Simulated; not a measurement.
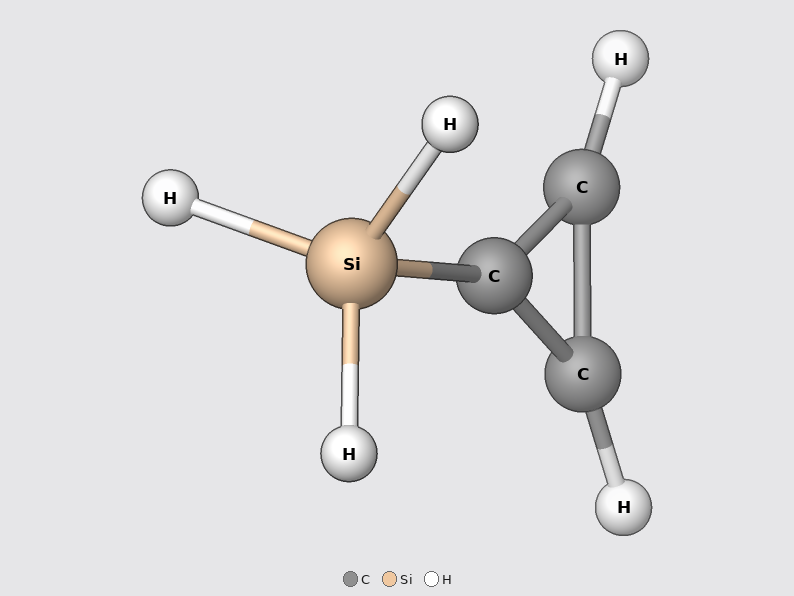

Rendered structure (ball-and-stick style). Every bond is drawn as one stick, whatever its order.

Charge +1, singlet. The geometry was computed by an optimisation with PBE-D4/def2-SVP. No frequency run is at hand to confirm it as a minimum.

What does the picture show?

It has 9 atoms: 3 carbon, 5 hydrogen and 1 silicon (C₃H₅Si⁺). Coordination, clear cases only: 1 Si tetrahedral.

Timing: the calculation behind this (9 atoms in its input) took 26 s (wall time) on 2 threads of Arm Neoverse V2. The host was shared, so the time is rough. The program was a development build.
